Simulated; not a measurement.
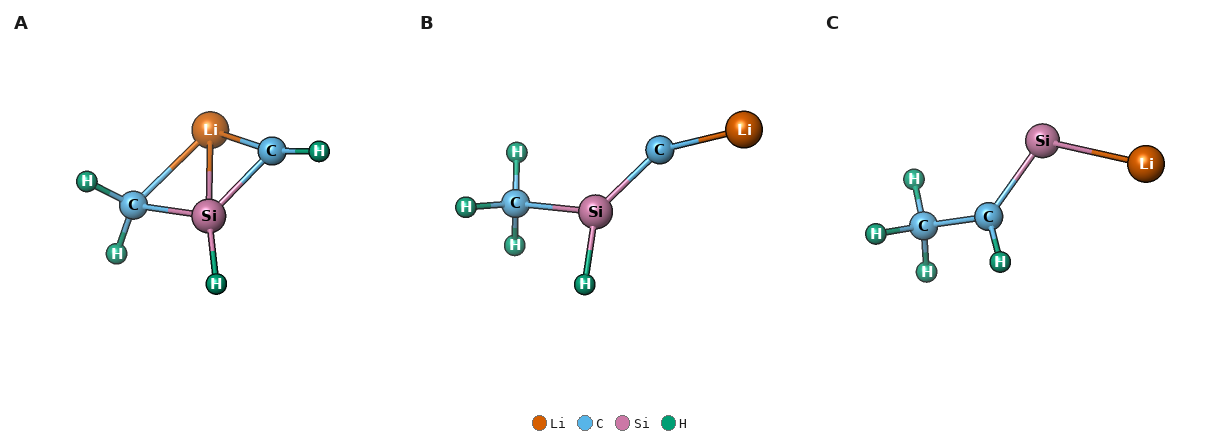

3 stationary structures of one formula. State: charge −1, singlet. Geometries: PBE-D4/def2-SVPD. Electronic energies: PBE-D4/def2-SVPD, without zero-point energy. No frequency run is at hand to confirm each as a minimum. Each is one conformer, not always the lowest.

Question: Rank them by energy, lowest first.

Answer: C is lowest (Cs); A lies 0.217 eV above it (C1), B lies 1.591 eV above it (Cs).

Time and hardware: 3 timed runs behind this (inputs of 8 atoms) took 19 to 56 s of wall time each, on 2 threads of Arm Neoverse V2. The hosts were shared, and the program was a development build.
